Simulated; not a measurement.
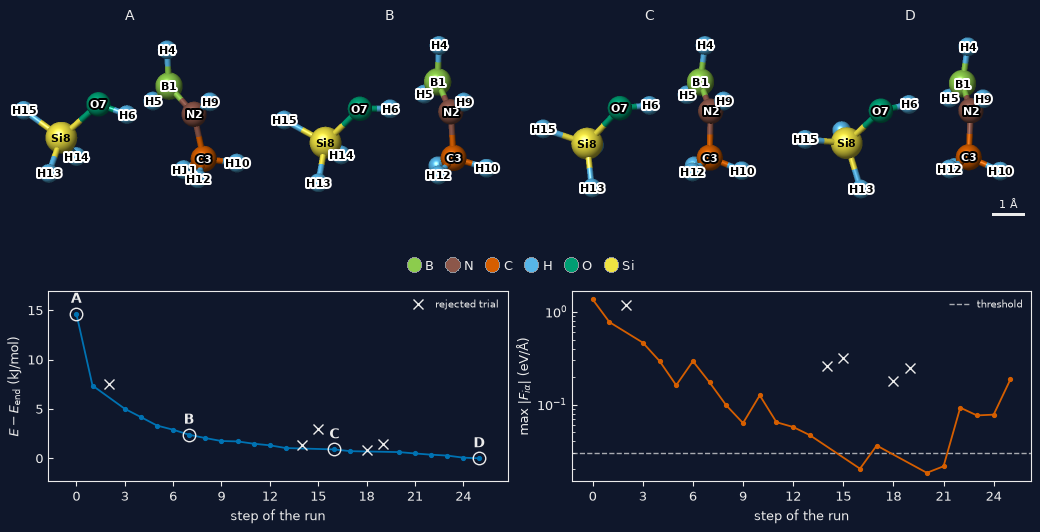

Frames of a relaxation of CH₁₀BNOSi, marked on the history of the run. A ball-and-stick model, seen face on.

The run was meant to prepare an end point of a later path (reaction) calculation, from a guessed geometry; whether the relaxed structure still is that end point isn't judged here.

Level of theory: RKS BLYP-D4/6-31G.

Input file:
```yaml
crystal:
  periodic: [false, false, false]
  atoms:
    - { symbol: B, position_ang: [-1.067687, 1.038502, -0.826128] }
    - { symbol: "N", position_ang: [-0.059102, 0.337, -1.655113] }
    - { symbol: C, position_ang: [0.039509, -1.129592, -1.847796] }
    - { symbol: H, position_ang: [-1.098793, 2.2337, -0.86536] }
    - { symbol: H, position_ang: [-1.823416, 0.362369, -0.185721] }
    - { symbol: H, position_ang: [0.955053, 0.746324, 0.386065] }
    - { symbol: O, position_ang: [0.774592, 1.092196, 1.286463] }
    - { symbol: Si, position_ang: [0.457316, -0.026995, 2.605405] }
    - { symbol: H, position_ang: [0.552397, 0.888986, -2.263154] }
    - { symbol: H, position_ang: [-0.298579, -1.432038, -2.859458] }
    - { symbol: H, position_ang: [-0.604911, -1.62758, -1.104837] }
    - { symbol: H, position_ang: [1.079077, -1.489363, -1.713811] }
    - { symbol: H, position_ang: [1.684818, -0.841781, 2.977398] }
    - { symbol: H, position_ang: [-0.667656, -0.998647, 2.296818] }
    - { symbol: H, position_ang: [0.077281, 0.84702, 3.769428] }
basis:
  gaussian: { orbitals: "6-31G" }
hamiltonian:
  xc: blyp
  dispersion: d4
relax:
  f_tol: 0.03
  max_steps: 50
```

Run as
```bash
dft run input.yaml --threads 1 --pin off --max-ram 2048MiB --backend cpu --events-out ev --progress --plain --runs-dir out
```

What happens along the run?

The run was cut off at its time limit before the relaxation converged, so the last structure is only a point on the way. After 20 accepted moves (25 points after the start) the energy has fallen by 14.6 kJ/mol. The largest force component goes from 1.4 to 0.19 eV/Å. The line search rejected the trial steps at points 2, 14, 15, 18, 19 of the run, counted from 0. The forces were under the threshold at step 16 (counted from 0), but the run went on from there. The largest moves after the best rigid fit, 1.40 Å, are those of H13 and H15. By element the largest moves are H 1.40 Å, B 0.53 Å, C 0.52 Å, O 0.32 Å, Si 0.26 Å, N 0.17 Å. Among the contacts that change: B1–N2 1.482 → 1.412 Å, Si8–H13 1.520 → 1.534 Å, H6–O7 0.981 → 0.995 Å, O7–Si8 1.759 → 1.748 Å. From step 0 to 7: H12 moves most (0.63 Å), energy −12.3 kJ/mol. From step 7 to 16: H13 moves most (0.54 Å), energy −1.49 kJ/mol. From step 16 to 25: H atoms move most (0.61 Å), energy −0.90 kJ/mol.

Limits of the set-up: the start holds two separate molecules, 2.3 Å apart at their closest, whose relative position is a soft coordinate; the basis has no polarisation functions, which atoms past neon need.

Time and hardware: the BLYP-D4/6-31G relaxation behind this (15 atoms in its input) was stopped at its time limit after 12 min of wall time on one thread of Intel Xeon at 2.5 GHz (Skylake/Cascade Lake), with a peak memory of 0.21 GiB. The host was shared with other jobs. The program was a development build.
